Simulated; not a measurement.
```
In P Bi
1.0
     4.24118    0.00000    0.00000
    -2.12059    3.67297    0.00000
     0.00000    0.00000   19.75159
In P Bi
1 1 2
Direct
  0.33333 0.66667 0.25336
  0.66667 0.33333 0.22783
  0.44444 0.11111 0.53675
  0.77778 0.77778 0.44828
```

A point of a scan over the structure, not its minimum; PAW files of the earlier set (soft_1).

Computed with DFT PBE+D3(BJ), scalar-relativistic, plane waves, PAW.

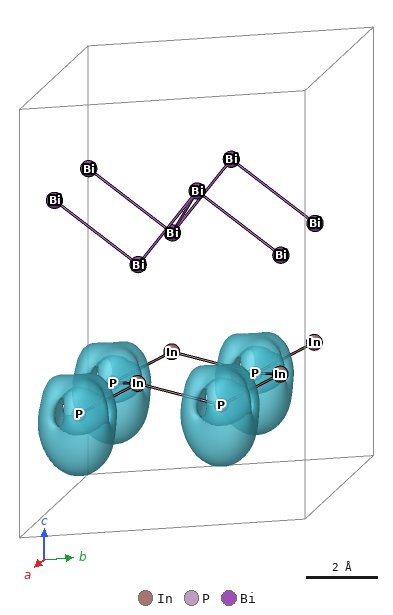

InBi2P (slab). Isosurface of the ELF at 0.75 (cyan), seen slightly off an axis. Only the valence region is drawn (cores and ρ < 0.01 e/Å³ removed). Sticks mark near contacts.

In a PAW calculation such maps are meaningful between the atoms, not at the nuclei.

Identify the bonds, lone pairs and shells in this picture.

Answer. The surface consists of one region wrapped around P (its valence shell), counted in one cell of 4 atoms. Counts are for one cell; the picture repeats the cell along the surface. Profiles from the grid: In–P (2.50 Å): the ELF peaks at about 0.85 in the valence shell of P, 0.9 Å from its nucleus, and is about 0.55 at the midpoint. Bi–Bi (3.01 Å): the ELF reaches about 0.55 near the midpoint.

The PBE+D3(BJ) single point behind this (4 atoms in its input) took 38 s of wall time on one thread of Arm Neoverse V2, with a peak memory of 0.59 GiB. The command was `dft run input.yaml --threads 1 --pin off --max-ram 3072MiB --backend cpu --events-out ev --progress --plain --runs-dir out`. The host was shared with other jobs. The program was a development build.
